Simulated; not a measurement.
# Dielectric screening across 12 layers of ZnS(110)

12 layers of ZnS(110) in a weak electric field along the normal (PBEsol in the unnamed code), with the atoms held in place. The curve is the change of the local field over that of the applied one, averaged over planes and then over 1.9 Å along z; ticks mark the 14 atomic layers.

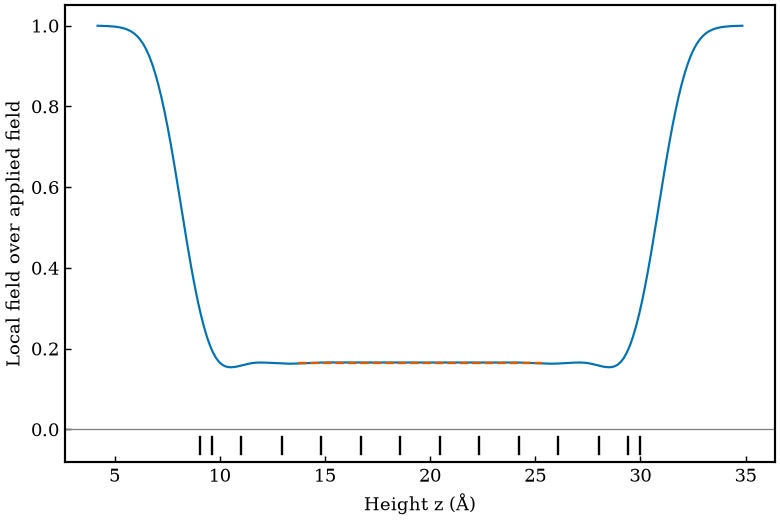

At the edges of the plot the field comes close to the applied one. In the middle it averages 0.17 of the applied field (dashed), whose inverse, about 6.0, is a rough figure for the permittivity of the interior across the layers, from the electrons alone since the atoms are held.

Unless a measurement is named, the values are calculated.

Measured cost of this study's runs, whether or not they are used above (unnamed code, SCF, PBEsol, ZnS, 24 atoms, k-mesh 8×6×1, cutoff 420 eV): 2 runs, 36 s each, on 16 threads of Arm Neoverse V2, shared host.
